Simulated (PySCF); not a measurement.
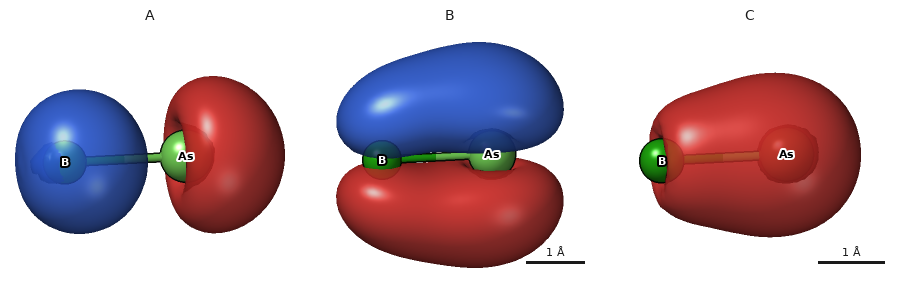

The picture shows: BAs (charge +1, quartet). Three frontier β-spin orbitals, each drawn at the value that holds 80 % of its norm (red and blue are the two phases), in no order; of a degenerate pair one member is drawn.

Computed with PySCF 2.14.0, PBE0/def2-TZVPPD, non-relativistic Hamiltonian with scalar-relativistic core potentials where named, at a bond length of 1.975 Å.

Question: Name the orbitals and rank them from lowest to highest energy.

Answer: Orbital C: σ, occupied in this spin, −23.29 eV; mainly on As (80 %).
Orbital A: σ, occupied in this spin, −16.81 eV; shared between the atoms (B 40 %, As 60 %).
Orbital B: π, empty in this spin, −10.93 eV; bonding, with no node between the atoms.
